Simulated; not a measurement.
# Quasiparticle gap of MgO (honeycomb monolayer)

How far does one-shot GW move the PBEsol gap of MgO (honeycomb monolayer)?

Main program and level: unnamed code; PBEsol, then G0W0 on it, plane waves, PAW.

### 1. Starting point

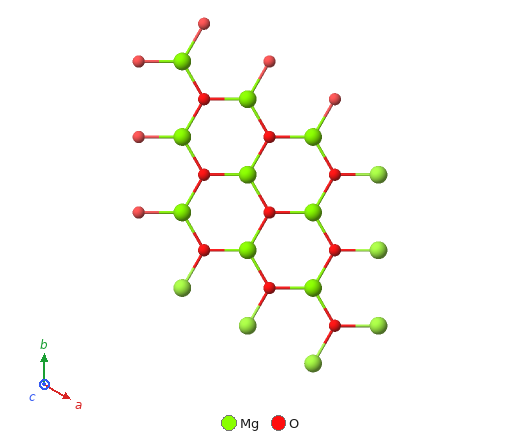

The starting structure, seen from above (magnesium green, oxygen red). 3×3×1 cells are drawn. Some periodic images of atoms are drawn too.

The cell holds 2 atoms: 1 Mg and 1 O. Cell: a = 3.276 Å, b = 3.276 Å, c = 23.200 Å, α = 90.0°, β = 90.0°, γ = 120.0°. Vacuum lies along c.

The structure was relaxed with PBEsol-D3(BJ). The runs that relaxed it are not among those shown. The default PAW set here is soft_2. Its files were made with PBE. The Coulomb interaction is cut off across the vacuum.

### 2. Bands along the symmetry lines

Levels along a band path and on the mesh show where this functional puts the band edges.

This step: DFT, PBEsol, plane waves, PAW.

input.yaml

```yaml
crystal:
  lattice:
    - [3.2759361745, 0.0, 0.0]
    - [-1.6379680872, 2.8370439483, 0.0]
    - [0.0, 0.0, 23.2]
  atoms:
    - { symbol: Mg, position: [0.3333333333, 0.6666666667, 0.5] }
    - { symbol: O, position: [0.6666666667, 0.3333333333, 0.5] }
  periodic: [true, true, false]
kpoints:
  mp_grid: { grid: [6, 6, 1] }
  band_path:
    path:
      - [0, 0, 0]
      - [0.5, 0, 0]
      - [0.3333333333333, 0.3333333333333, 0]
      - [0, 0, 0]
    npoints: 10
hamiltonian:
  xc: pbesol
scf:
  occupations: { method: fermi_dirac, width: 0.02 }
  n_extra_bands: 4
output:
  eigenvalues: true
  write_density: true
  write_potential: true
  elf: true
  volumetric_format: npy
```

Launch:

```bash
dft run input.yaml --threads 4 --pin off --max-ram 17510MiB --backend cpu --events-out ev --progress --plain --runs-dir out
```

Numbers of over 12 decimals in the logs are rounded to 6 here.

The log of the run:

```text
scf.n_extra_bands = 4 over 8 filled bands (N_el = 16.0): the run solves 12 bands
Engine: dft, aarch64-unknown-linux-gnu
Pseudopotentials: kind: paw
Pseudopotential: Mg, paw, valence charge 10, recommended cutoff 420 eV (normal), Mg.paw
Pseudopotential: O, paw, valence charge 6, recommended cutoff 420 eV (normal), O.paw
Functional definition: PBEsol
  exchange = pbesol_x
  correlation = pbesol_c
Crystal: 2 atoms, lattice volume = 215.620 Å³
Basis set: ecut = 420 eV, 4313 PW (Γ)
Bands: 12, of which v1, the nominal top of the filled ones, is band 8 counted from 1 (7 counted from 0)
Symmetry: 12 space group operations
Space group: P-6m2 (ITA 187), of the structure as read, at distance tolerance 6.0e-5 Å
k-points: 7 of 36 (time reversal used)
Non-local potential: Mg, projectors of the file, l = 0: 3, l = 1: 2, l = 2: 1
Non-local potential: O, projectors of the file, l = 0: 2, l = 1: 2, l = 2: 1
PAW form: soft (Blöchl's): semilocal exchange-correlation on the pseudo side does not see the compensation charge
PAW frozen core: Mg, regenerated for the run's functional, and the local potential with it (the file was generated under x = pbe(κ = 0.804, μ = 0.219515), c = pbe(β = 0.066725))
PAW frozen core: O, regenerated for the run's functional, and the local potential with it (the file was generated under x = pbe(κ = 0.804, μ = 0.219515), c = pbe(β = 0.066725))
PAW one-centre angular grid: Mg, 110 points (default); XC on 64 Gauss nodes
PAW one-centre angular grid: O, 110 points (default); XC on 64 Gauss nodes
Initial density: superposition of atomic densities (neutral atoms: chi_scale 0, normalization atom), corrected by the library's trained network
Initial wavefunctions: pseudopotential atomic-orbital guess
Functional: x = pbesol(κ = 0.804, μ = 0.123457), c = pbesol(β = 0.046)
SCF iter   1: F=—  HF=-2474.757730 eV  |F-HF|=—  |Δ(HF+E_count)|=         —  Δρ=4.15e-3  dr2=3.46e-2  ethr=1.77e-3  ⟨swp⟩=6.9  Hψ=583  notcnv=0
preconditioner: auto → none  [insulator: Δε(μ)=3.341 eV  Ē_g=11.597 eV  σ=0.020 eV  W_gap=1.00  n_scr=12 (ndim 8)  ℏωp=7.2 eV  f_vac=0.818  D(μ)=0.00/eV (n_scr^D=0)  ε∞_Penn≈1.4]
SCF iter   2: F=—  HF=-2474.753547 eV  |F-HF|=—  |Δ(HF+E_count)|=   4.18e-3  Δρ=3.25e-3  dr2=1.85e-2  ethr=2.16e-4  ⟨swp⟩=3.1  Hψ=217  notcnv=0
SCF iter   3: F=—  HF=-2474.749222 eV  |F-HF|=—  |Δ(HF+E_count)|=   4.33e-3  Δρ=4.44e-4  dr2=3.52e-4  ethr=1.16e-4  ⟨swp⟩=2.3  Hψ=137  notcnv=0
SCF iter   4: F=—  HF=-2474.750080 eV  |F-HF|=—  |Δ(HF+E_count)|=   8.58e-4  Δρ=1.13e-4  dr2=2.50e-5  ethr=2.20e-6  ⟨swp⟩=4.6  Hψ=207  notcnv=0
SCF iter   5: F=—  HF=-2474.750251 eV  |F-HF|=—  |Δ(HF+E_count)|=   1.71e-4  Δρ=2.00e-5  dr2=6.44e-7  ethr=1.56e-7  ⟨swp⟩=3.4  Hψ=187  notcnv=0
SCF iter   6: F=-2474.750251 eV  HF=-2474.750251 eV  |F-HF|=4.12e-10  |Δ(HF+E_count)|=   4.55e-7  Δρ=2.31e-6  dr2=1.48e-8  ethr=6.25e-10  ⟨swp⟩=8.6  Hψ=393  notcnv=0
SCF 1 converged in 6 iterations: F = -2474.750251 eV  dr2 = 1.48e-8
  greatest PAW one-centre occupation: 1.000 electrons in one spin orbital (limit 2), on the Mg atom at site 0 (counted from 0), in its partial waves of l = 1
NSCF: frozen V_eff on 31 k-points
WARN: The output density's exchange-correlation potential varies sharply where the density is thin. Do not read a vacuum level from v_tot or v_xc, or from such a field of the output density. On a cell that repeats whose density bears no net charge and no dipole along the vacuum's axis use v_es (v_loc + v_h of the components); under efield.dipole_correction with no amplitude use v_es + v_field, which holds any externa [...]
SCF converged after 6 iterations
Free energy (F): -2474.750251 eV
Harris-Foulkes:  -2474.750251 eV  (|F-HF|=4.12e-10)
Internal energy: -2474.750251 eV  (E = F + TS)
E sigma→0 (E₀):  -2474.750251 eV
Fermi energy:    -3.884320 eV
--- Per-component energies (eV) ---
  E_band       = -499.568834
  E_kinetic    = 252.169977
  E_local      = -15090.777126  (includes V_loc(G=0)·N_el)
  E_nonlocal   = 144.218847
  E_hartree    = 7193.552299
  E_xc         = -102.215880
  E_vxc        = -131.542602  (∫ρ·V_xc dr)
  E_paw        = -432.835396  (= ΣΔE_a)
  E_vpaw       = -60.735785  (= ΣTr[D̂ρ^β])
  E_aug_tail   = 0.002476  (compensation charges beyond the density's cutoff)
  E_ewald      = 5561.040401
  E_core_change = 0.094150  (= ΣΔE_core)
  E_smearing   = -0.000000  (= −TS)
  E_closure    = -0.000000  (closes the sum)
  Σ components = -2474.750251   (vs F -2474.750251, Δ=0.00e0)
--- Band table (eV; the first three rows and the last of 7) ---
  k-point 0: bands = [... 4 lower, -20.9068, -6.6065, -5.9452, -5.9452, -2.1480, -0.4611 (-0.4656°), 0.2244, 0.6288]
  k-point 1: bands = [... 4 lower, -20.7933, -6.6025, -6.4110, -6.0033, -1.3741 (-1.3741°), -0.0555 (-0.0579°), 0.7750, 1.0957]
  k-point 2: bands = [... 4 lower, -20.5582, -7.5794, -6.1155, -5.9812, 0.3203 (0.3203°), 1.0292 (1.0289°), 2.3487, 2.4985]
  k-point 6: bands = [... 4 lower, -20.3788, -7.3351, -7.2268, -5.6350, 3.1825, 3.5732, 3.5781, 3.9070]
  ° read free of the cell's end (the report's vacuum.weakly_bound_levels)
```

The job ended after 1.5 s (4 threads of Arm Neoverse V1, shared host; peak memory 0.4 GiB).

Numbers from this step:

* filled bands: 8
* gap: 3.487 eV
* valence top at: K
* conduction bottom at: Γ
* least direct gap: 3.797 eV
* cell height: 23.2 Å
* thickness between outer atoms: 0 Å
* ionisation potential (top face): 5.635 eV
* electron affinity (top face): 2.148 eV

Over mesh and path the gap is 3.487 eV, from k = (0.333, 0.333, 0.000) to k = Γ. The least direct gap found is 3.797 eV, at k = Γ. The program's warnings for this run: xc potential rough in thin density.

Electronic bands along the path, in eV, zero at the top of the highest nominally filled band; v1 is the highest filled band, c1 the lowest empty one:

| point | v4 | v3 | v2 | v1 | c1 | c2 | c3 | c4 |
| --- | --- | --- | --- | --- | --- | --- | --- | --- |
| Γ | -15.27 | -0.97 | -0.31 | -0.31 | 3.49 | 5.17 | 5.86 | 6.26 |
| M | -14.80 | -2.35 | -0.53 | -0.11 | 7.66 | 7.92 | 8.46 | 9.59 |
| K | -14.74 | -1.70 | -1.59 | 0.00 | 8.82 | 9.21 | 9.21 | 9.54 |
| Γ | -15.27 | -0.97 | -0.31 | -0.31 | 3.49 | 5.17 | 5.86 | 6.26 |

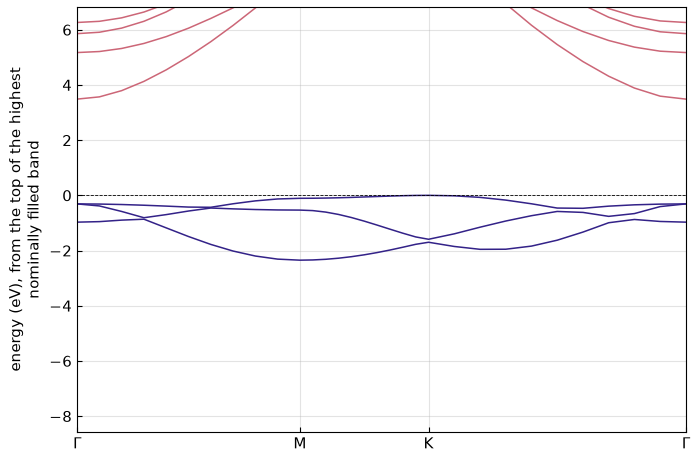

Electronic bands along the path; lines of filled and empty bands in two colours.

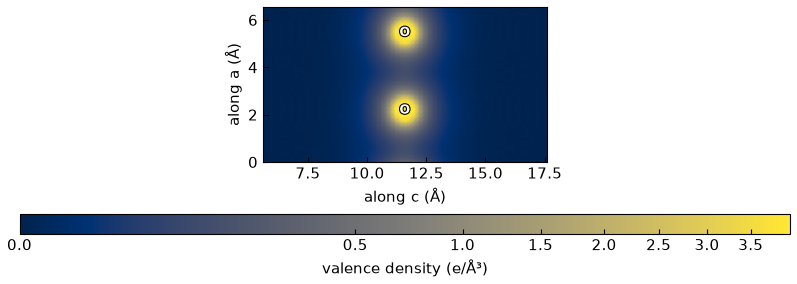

Valence density in the ca plane at fractional y = 0.333, with atoms of O within 0.2 Å of it. It is the smooth field of the valence electrons, not physical close to the nuclei. The colour scale is stretched toward low values. The far vacuum is left out of the map.

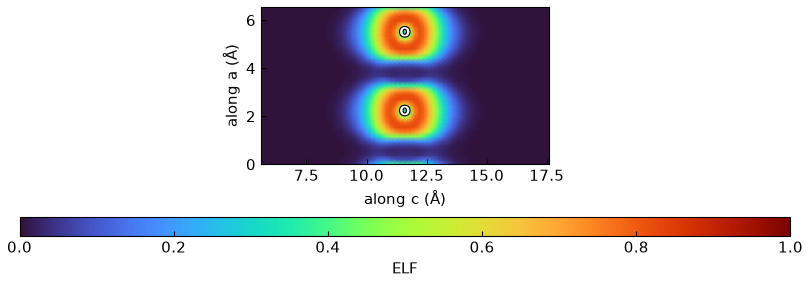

ELF in the ca plane at fractional y = 0.333, with atoms of O within 0.2 Å of it. It is the smooth field of the valence electrons, not physical close to the nuclei. The far vacuum is left out of the map.

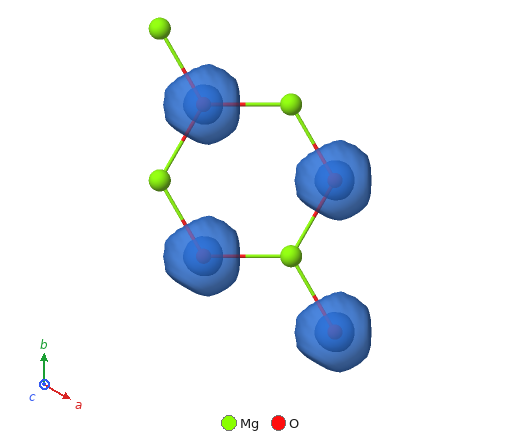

Surface of ELF = 0.76. 2×2×1 cells are drawn.

### 3. The quasiparticle correction

G0W0 replaces the xc potential by a self-energy built once from the orbitals of the start. Levels are corrected in the window of bands that the input names, at points of the mesh.

This step: G0W0 on PBEsol, plane waves, PAW.

input.yaml, the sections that differ from step 2:

```yaml
kpoints:
  mp_grid: { grid: [6, 6, 1] }
scf:
  occupations: { method: fixed }
  convergence: { dr2_threshold: 1.0e-10 }
gw:
  n_empty_bands: 318
  ecut_chi: 75.0
  qp_bands: [v2, c2]
  qp_kpoints: band_edges
  screening: { model: contour_deformation }
# crystal, hamiltonian: as in step 2
# output: removed
```

The log of the run:

```text
[...]
Crystal: 2 atoms, lattice volume = 215.620 Å³
Basis set: ecut = 420 eV, 4313 PW (Γ)
Bands: 12, of which v1, the nominal top of the filled ones, is band 8 counted from 1 (7 counted from 0)
[... 1 set-up line left out ...]
[...]
k-points: 7 of 36 (time reversal used)
[...]
SCF iter   1: F=—  HF=-2474.756251 eV  |F-HF|=—  |Δ(HF+E_count)|=         —  Δρ=4.00e-3  dr2=3.28e-2  ethr=1.77e-3  ⟨swp⟩=5.1  Hψ=447  notcnv=0  defer=14
[...]
SCF iter   9: F=-2474.750251 eV  HF=-2474.750251 eV  |F-HF|=5.46e-12  |Δ(HF+E_count)|=  1.25e-10  Δρ=1.01e-7  dr2=1.31e-11  ethr=1.00e-12  ⟨swp⟩=10.4  Hψ=451  notcnv=0
SCF 1 converged in 9 iterations: F = -2474.750251 eV  dr2 = 1.31e-11
[...]
NSCF: frozen V_eff on 7 k-points
G₀W₀ screening: q 1/7
[... further progress lines ...]
SCF converged after 9 iterations
Free energy (F): -2474.750251 eV
[...]
Internal energy: -2474.750251 eV  (E = F + TS)
E sigma→0 (E₀):  -2474.750251 eV
Fermi energy:    -5.634664 eV
[...]
--- Band table (eV; the first three rows and the last of 7) ---
  k-point 0: bands = [... 4 lower, -20.9064, -6.6061, -5.9448, -5.9448, -2.1476, -0.4601 (-0.4645°), 0.2258, 0.6288]
  k-point 1: bands = [... 4 lower, -20.7929, -6.6021, -6.4107, -6.0030, -1.3737 (-1.3737°), -0.0545 (-0.0570°), 0.7763, 1.0959]
  k-point 2: bands = [... 4 lower, -20.5578, -7.5790, -6.1151, -5.9808, 0.3206 (0.3206°), 1.0297 (1.0295°), 2.3500, 2.4994]
  k-point 6: bands = [... 4 lower, -20.3784, -7.3347, -7.2265, -5.6347, 3.1829, 3.5736, 3.5785, 3.9073]
  ° read free of the cell's end (the report's vacuum.weakly_bound_levels)
--- G₀W₀: contour deformation, 6 samples at zero and on the imaginary axis and 3 off it, 36 q-points, 318 empty bands' worth ---
  eigenvalues of the whole cell's RPA ε∞ on this k-mesh (on a slab, of 1 + 4πα/V) = 1.0917, 1.2448, 1.2448; static W/v taken at q = 0 is 0.873366
  bands read: the sum over 326 bands ends inside a degenerate multiplet in 1 slot, whose members it reads at an even weight; the widest, k=0: bands 326 to 327 (counted from 1) at 1/2 each
  gw.qp_kpoints: band_edges: 7 of 7 stored k-points solved, in 1 pass; an edge of the gap read off the rows below is read off those points alone
  `?` marks the rows in doubt; gw_qp.tsv's column doubts and the gw_qp event give each row's grounds
    ik  band        ε_KS         Σx   Σc(E_QP)       V_xc       Z   E_QP_lin       E_QP  E_QP is
     0     7     -5.9448   -25.8530     4.0708   -19.9620  0.7683    -7.8399    -7.7651  root
     0     8     -5.9448   -25.8530     4.0708   -19.9620  0.7683    -7.8399    -7.7651  root
     0     9     -2.1476    -3.3645    -1.8079    -6.3757  0.8904    -0.9300    -0.9443  root
     0    10     -0.4601    -2.1544    -0.7693    -3.6722  0.9199     0.2932     0.2885  root
     1     7     -6.4107   -21.8387     3.6698   -16.0989  0.7669    -8.6055    -8.4806  root ?
     1     8     -6.0030   -25.8309     4.0841   -19.9057  0.7678    -7.9222    -7.8442  root
     1     9     -1.3737    -3.7927    -1.6605    -6.6798  0.8856    -0.1309    -0.1472  root
     1    10     -0.0545    -2.3044    -0.9038    -4.0396  0.9122     0.7836     0.7768  root
     2     7     -6.1151   -25.7911     4.1092   -19.8032  0.7669    -8.0780    -7.9938  root
     2     8     -5.9808   -23.0169     3.7544   -17.2730  0.7671    -8.0775    -7.9704  root ?
     2     9      0.3206    -3.4502    -1.7726    -6.4996  0.8785     1.6213     1.5974  root
     2    10      1.0297    -2.4163    -1.4092    -4.8671  0.8897     2.0875     2.0713  root
     3     7     -6.1691   -25.7722     4.1205   -19.7561  0.7665    -8.1515    -8.0646  root
     3     8     -5.7420   -23.7791     3.8172   -18.0223  0.7666    -7.7770    -7.6817  root
     3     9      2.0246    -1.8287    -2.1002    -5.1287  0.8752     3.2479     3.2245  root
     3    10      2.2902    -2.9104    -2.3540    -6.6626  0.8669     3.7301     3.6884  root
     4     7     -6.2182   -25.5667     4.1001   -19.5787  0.7661    -8.1936    -8.1061  root
     4     8     -6.0955   -22.6754     3.7285   -16.9358  0.7672    -8.2199    -8.1066  root ?
     4     9     -0.1704    -3.6057    -1.6849    -6.5480  0.8810     1.1080     1.0870  root
     4    10      0.6992    -2.4444    -1.2215    -4.6447  0.8971     1.6906     1.6780  root
     5     7     -6.5195   -25.1430     4.1113   -19.0921  0.7635    -8.5569    -8.4590  root
     5     8     -5.7500   -23.7252     3.8089   -17.9744  0.7668    -7.7877    -7.6919  root
     5     9      1.7983    -3.4457    -1.9818    -6.7623  0.8643     3.1714     3.1331  root
     5    10      1.9698    -2.0928    -1.8736    -5.1214  0.8739     3.1422     3.1248  root
     6     7     -7.2265   -24.2186     4.1656   -18.0788  0.7544    -9.3244    -9.2007  root ?
     6     8     -5.6347   -24.0821     3.8359   -18.3303  0.7666    -7.6412    -7.5505  root
     6     9      3.1829    -2.0786    -2.3429    -5.6785  0.8585     4.4685     4.4398  root
     6    10      3.5736    -3.7548    -2.4583    -7.6455  0.8316     5.0576     5.0059  root
```

The job ended after 63 s (4 threads; peak memory 2.1 GiB; 4.1 min of CPU time).

Numbers from this step:

* bands summed: 326
* plane waves in the screening matrix: 315
* q-points in the mesh: 36
* G0W0 gap over the corrected points: 6.606 eV
* k of the valence top: 0.3333, 0.3333, 0
* k of the conduction bottom: 0, 0, 0
* starting gap on the mesh: 3.487 eV
* Z at the valence top: 0.7666
* Z at the conduction bottom: 0.8904
* least direct G0W0 gap over the corrected points: 6.821 eV

Over all 7 irreducible mesh points the G0W0 gap is 6.606 eV, from k = (0.333, 0.333, 0.000) to k = Γ. The PBEsol gap of this run on the mesh is 3.487 eV. The two states that bound the G0W0 gap lie that far apart at the start, so the correction of the gap is 6.606 − 3.487 = +3.119 eV. The program marks 4 of the 28 corrected levels as in doubt (energies apart), neither edge state among them.

Labels follow the order of the start: v1 is the top filled band, c1 the lowest empty one; levels that stay degenerate share a row, the window can cut a multiplet, doubted levels are not marked in this list, bands outside the window were not corrected, and the list may be a part of the corrected levels. Levels before and after the correction, in eV, zero at the valence-band top of each column:

|  | conduction bottom | valence top |
| --- | --- | --- |
| Kohn-Sham | 3.49 | 0.00 |
| G0W0 | 6.61 | 0.00 |

|  | level | occupation | energy (eV) |
| --- | --- | --- | --- |
| Kohn-Sham | Γ v2-v1 | 2 | -0.310 |
| Kohn-Sham | Γ c1 | 0 | 3.487 |
| Kohn-Sham | Γ c2 | 0 | 5.175 |
| Kohn-Sham | (0.333 0.333 0) v2 | 2 | -1.592 |
| Kohn-Sham | (0.333 0.333 0) v1 | 2 | 0.000 |
| Kohn-Sham | (0.333 0.333 0) c1 | 0 | 8.818 |
| Kohn-Sham | (0.333 0.333 0) c2 | 0 | 9.208 |
| G0W0 | Γ v2-v1 | 2 | -0.215 |
| G0W0 | Γ c1 | 0 | 6.606 |
| G0W0 | Γ c2 | 0 | 7.839 |
| G0W0 | (0.333 0.333 0) v2 | 2 | -1.650 |
| G0W0 | (0.333 0.333 0) v1 | 2 | 0.000 |
| G0W0 | (0.333 0.333 0) c1 | 0 | 11.990 |
| G0W0 | (0.333 0.333 0) c2 | 0 | 12.556 |

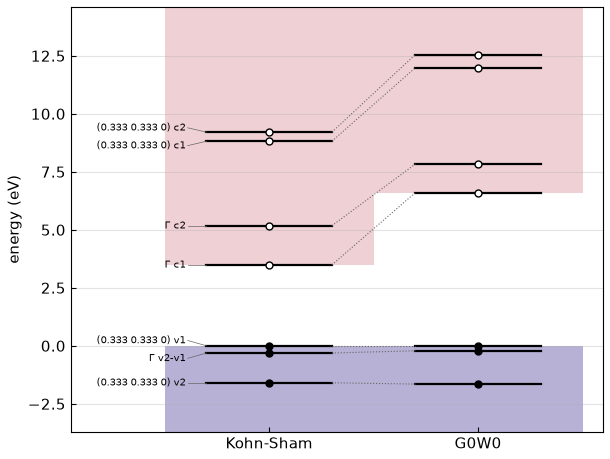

Levels before and after the correction. Shaded: valence and conduction bands. Filled marks are occupied levels, open marks empty ones.

The parts of the quasiparticle energy for the two states that bound the G0W0 gap, in eV on the run's own scale (QP = start + Σx + Σc − Vxc, with Σc at the quasiparticle energy):

| edge | k | band | start | Σx | Σc | Vxc | Z | QP |
| --- | --- | --- | --- | --- | --- | --- | --- | --- |
| valence top | (0.333, 0.333, 0.000) | 8 | −5.635 | −24.082 | 3.836 | −18.330 | 0.767 | −7.551 |
| conduction bottom | Γ | 9 | −2.148 | −3.365 | −1.808 | −6.376 | 0.890 | −0.944 |

### 4. The runs together

Each gap is the least one over the points named; times are wall times on shared hosts, not benchmarks. A G0W0 time includes the run's own self-consistent start. Rows marked * are further runs, not shown as steps, whose inputs differ from the G0W0 step on the same start in the columns given; solver thresholds can differ too.

| level | mesh | files, cutoff | bands summed, screening | points | gap (eV) | valence top | conduction bottom | least direct gap (eV) | time |
| --- | --- | --- | --- | --- | --- | --- | --- | --- | --- |
| PBEsol | 6×6×1 | soft_2 PAW, 420 eV | - | mesh and path | 3.487 | (0.333, 0.333, 0.000) | Γ | 3.797 | 1.5 s |
| G0W0@PBEsol* | 6×6×1 | soft_2 PAW, 420 eV | 136, 41 eV | all 7 irreducible mesh points | 6.589 | (0.333, 0.333, 0.000) | Γ | 6.772 | 13 s |
| G0W0@PBEsol | 6×6×1 | soft_2 PAW, 420 eV | 326, 75 eV | all 7 irreducible mesh points | 6.606 | (0.333, 0.333, 0.000) | Γ | 6.821 | 63 s |

### 5. Results

```json
{
 "PBEsol gap over mesh and path": "3.487 eV, from k = (0.333, 0.333, 0.000) to k = Γ",
 "G0W0@PBEsol gap over all 7 irreducible mesh points": "6.606 eV, from k = (0.333, 0.333, 0.000) to k = Γ",
 "GW settings": "6×6×1 mesh, 318 empty bands, screening to 75 eV",
 "known limits": "finite bands, screening cutoff and k mesh; no spin-orbit coupling in G0W0"
}
```

**Reading.** Over all 7 irreducible mesh points the G0W0 gap is 6.606 eV, from k = (0.333, 0.333, 0.000) to k = Γ. The PBEsol gap of this run on the mesh is 3.487 eV. The two states that bound the G0W0 gap lie that far apart at the start, so the correction of the gap is 6.606 − 3.487 = +3.119 eV. The valence state moves by −7.551 − (−5.635) = −1.916 eV and the conduction state by −0.944 − (−2.148) = +1.204 eV, on the run's own scale; how far single levels stand from their limit in bands is not shown. Both edges that PBEsol shows over mesh and path lie at k points where levels were corrected. Levels at other points were not corrected, so a lower G0W0 gap elsewhere in the zone is not ruled out. From 136 bands and 41 eV to 326 bands and 75 eV the gap moves by 6.606 − 6.589 = +0.017 eV; bands and screening cutoff rise together, so their parts are not told apart. Two runs can't test a law of convergence, so the limit is not known. For the G0W0 step: the program marks 4 of the 28 corrected levels as in doubt (energies apart), neither edge state among them. The G0W0 runs are scalar-relativistic. No pair of G0W0 runs that differ in the mesh alone is shown (6×6×1 is a supercell whose nearest images lie 20 Å apart), so the error from the mesh is not known here. G0W0 is shown with one set of atomic data (soft_2 PAW), so the error from the files is not known here.

[Paths, hosts, dates, memory and timing lines, banners, echoed tables and standing remarks are left out of the program output.]

[Logs are printed without paths, hosts, clocks, repeated set-up lines and the standing remarks that a program may print on its own settings, such as how far it seeks lower states.]

[Runs of the session that timed out or met a known fault of the program may be left out.]

[Cells called generated may have been cut or substituted from an entry of the Crystallography Open Database or the Materials Project.]

[Hosts, paths, dates, database ids (printed as entryN), source tags and the programs' standing remarks are cut or masked in the printed files.]
